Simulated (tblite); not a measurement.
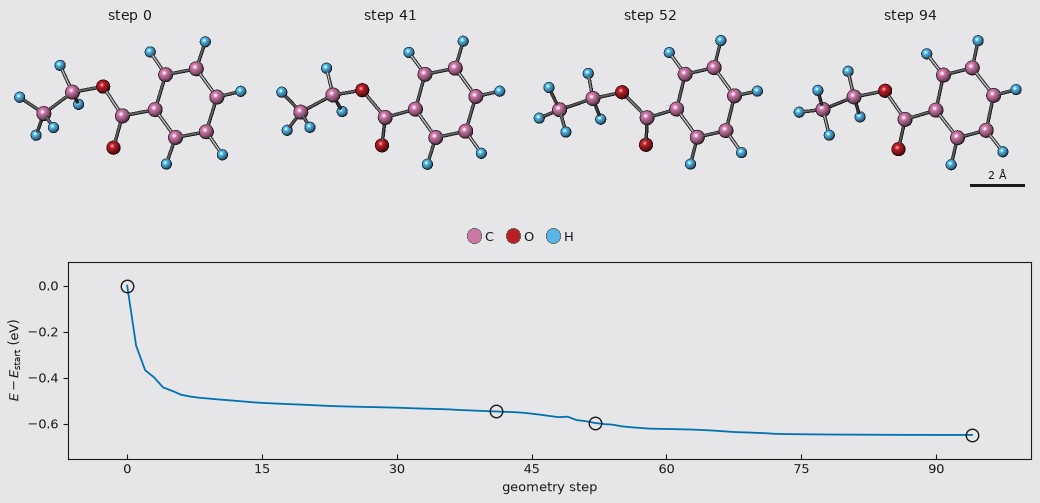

Frames of a relaxation of C₉H₁₀O₂, marked on the history of the run. The picture is a ball-and-stick view, seen from a free direction.

Computed with GFN2-xTB geometry optimisation, gas phase (tblite). 

Question: Describe the path.

Answer: An H atom moves most after the best rigid fit: 1.09 Å. Largest moves by element: H 1.09 Å, O 0.34 Å, C 0.23 Å. Near-neighbour distances that change, for instance: C–O 1.268 → 1.208 Å, C–O 1.388 → 1.341 Å, C–O 1.379 → 1.426 Å, C–H 1.132 → 1.092 Å. Bond angles that change, for instance: O–C–C 118.7° → 112.3°, O–C–C 118.7° → 124.1°, C–C–H 105.7° → 111.1°. Among other motions, torsion angles change about C–C by about 55°, C–O by about 25°. After 94 geometry steps the energy has fallen by 0.649 eV. The run took 0.56 s on 2 threads of Intel(R) Xeon(R) 6975P-C, on a shared host. From step 0 to 41: an O atom moves most (0.58 Å), energy −0.547 eV. From step 41 to 52: an H atom moves most (0.54 Å), energy −0.050 eV. From step 52 to 94: an O atom moves most (0.47 Å), energy −0.053 eV.

| step | E − E(0), eV |
| --- | --- |
| 0 | 0.0000 |
| 1 | -0.2616 |
| 2 | -0.3678 |
| 3 | -0.3993 |
| 4 | -0.4427 |
| 5 | -0.4574 |
| 6 | -0.4743 |
| 7 | -0.4820 |
| 8 | -0.4873 |
| 9 | -0.4908 |
| 10 | -0.4943 |
| 14 | -0.5072 |
| 19 | -0.5167 |
| 23 | -0.5239 |
| 28 | -0.5287 |
| 32 | -0.5334 |
| 37 | -0.5407 |
| 41 | -0.5471 |
| 45 | -0.5567 |
| 50 | -0.5846 |
| 54 | -0.6044 |
| 59 | -0.6225 |
| 63 | -0.6261 |
| 67 | -0.6350 |
| 72 | -0.6441 |
| 76 | -0.6466 |
| 81 | -0.6479 |
| 85 | -0.6486 |
| 90 | -0.6490 |
| 94 | -0.6491 |
